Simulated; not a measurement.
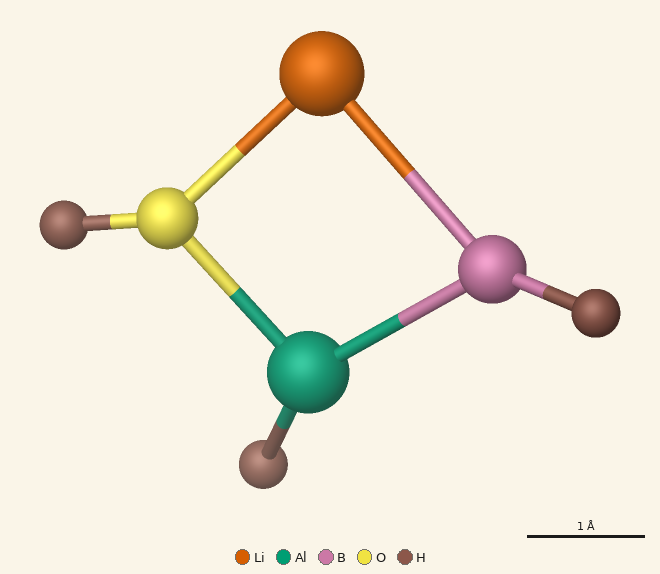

A ball-and-stick model of a molecule. Every bond is drawn as one stick, whatever its order.

The geometry was computed by an optimisation with PBE0-D4/def2-TZVP. No frequency run is at hand to confirm it as a minimum.

**Which formula does it have?**

AlBH3LiO, 7 atoms: 1 aluminium, 1 boron, 3 hydrogen, 1 lithium and 1 oxygen.

**Count the bonded pairs by element.**

1 Al–B, 1 Li–O, 1 Al–H, 1 B–Li, 1 O–H, 1 B–H, 1 Al–O. Sticks follow a distance rule.

**What is the point group of this geometry?**

C1.

Run time: the PBE0-D4/def2-TZVP run behind this (7 atoms in its input) took 18 s of wall time on 2 threads of Arm Neoverse V2. The host was shared with other jobs. The program was a development build.
